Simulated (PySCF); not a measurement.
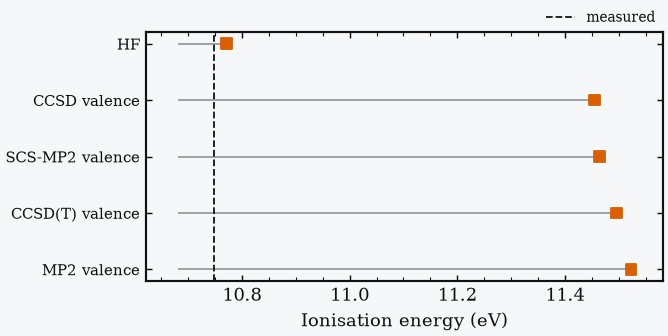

The ionisation energy of the Rn atom ([Rn] → [Xe] 4f¹⁴ 5d¹⁰ 6s² 6p⁵) across levels of theory. PySCF, x2c-TZVPPall plus 1 diffuse shell for each l, spin-free X2C-1e, unrestricted single determinants, no spin-orbit coupling. Methods marked “valence” freeze 78 core electrons.

**How do the methods compare?**

The values run from 10.771 eV (HF) to 11.522 eV (MP2 valence). The measured value is 10.748 eV; nearest to it come HF (+0.023) and CCSD valence (+0.706), furthest MP2 valence (+0.774 eV). These values lack spin-orbit coupling; with the first-order correction of −1.1 eV added, MP2 valence comes nearest (−0.347).

```
         Method  Ionisation energy (eV)
             HF                  10.771
    MP2 valence                  11.522
SCS-MP2 valence                  11.464
   CCSD valence                  11.455
CCSD(T) valence                  11.496
```
